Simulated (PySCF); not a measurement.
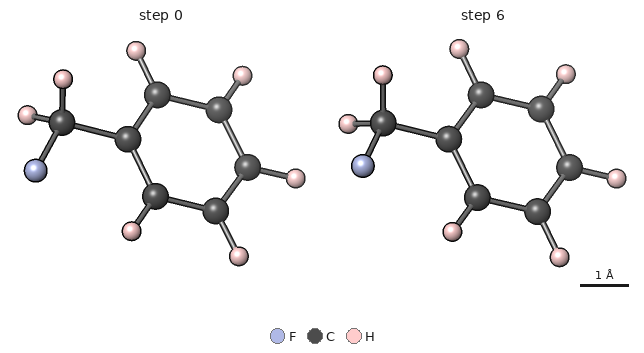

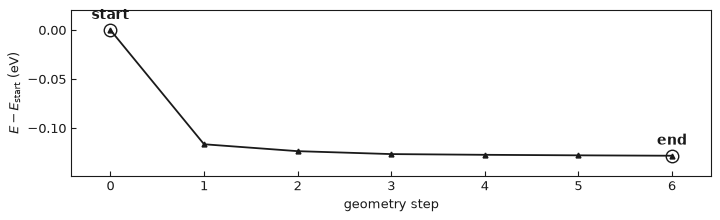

First and last geometry of a relaxation of C$_{7}$H$_{7}$F, with the history of the run. The picture is a ball-and-stick view, seen at a tilt.

The start comes from GFN2-xTB. Its atoms were then displaced at random by about 0.01 Å.

The calculation used PySCF 2.14.0, density-fitted response routines, PBE0-D3(BJ)/def2-TZVP geometry optimisation, gas phase. 

### Read the history and describe the run.

It converged. Over 6 geometry steps the energy falls by 0.128 eV. The F atom moves most after the best rigid fit: 0.20 Å. Largest moves by element: F 0.20 Å, H 0.19 Å, C 0.04 Å. Among the contacts that change: C–C 1.419 → 1.385 Å, C–H 1.056 → 1.086 Å, C–C 1.362 → 1.388 Å, C–F 1.401 → 1.379 Å. Bond angles that change, for instance: C–C–H 123.3° → 119.8°, C–C–C 122.7° → 119.3°, C–C–C 117.9° → 120.5°.

Run time: the PBE0-D3(BJ)/def2-TZVP geometry optimisation behind this (15 atoms in its input) took 6.2 min of wall time on 2 threads of Intel Xeon at 2.5 GHz, with a peak memory of 1.8 GiB. The host was shared with other jobs, which can slow a run.
